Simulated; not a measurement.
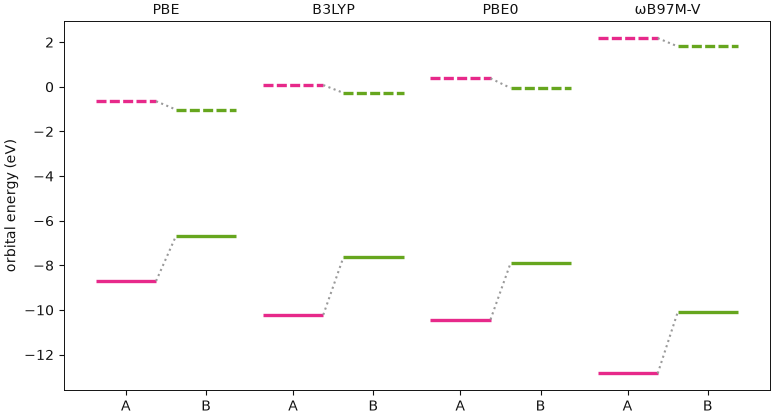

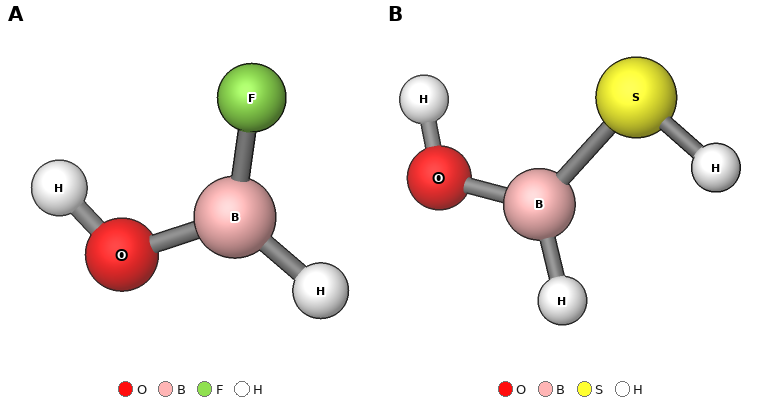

One change: A, BH₂OF (SMILES OBF), becomes B, BH₃SO (SMILES OBS). F on B is replaced by SH. HOMO (solid) and LUMO (dashed) computed in def2-TZVPP at PBE0-D4/def2-TZVP geometries, both minima by their frequencies, gas phase. Empty levels above zero depend strongly on the basis.

### What does the change do to HOMO and LUMO?

PBE: the HOMO rises by 2.04 eV, the LUMO falls by 0.38 eV, and the separation goes from 8.06 to 5.64 eV. B3LYP: the HOMO rises by 2.57 eV, the LUMO falls by 0.35 eV, and the separation goes from 10.29 to 7.37 eV. PBE0: the HOMO rises by 2.53 eV, the LUMO falls by 0.43 eV, and the separation goes from 10.81 to 7.85 eV. ωB97M-V: the HOMO rises by 2.76 eV, the LUMO falls by 0.37 eV, and the separation goes from 15.03 to 11.90 eV.

### Do the functionals agree on the effect?

They agree on the direction for both levels; the HOMO shift lies between 2.04 and 2.76 eV and the LUMO shift between −0.43 and −0.35 eV, while the separations themselves differ by up to 7.0 eV between functionals.
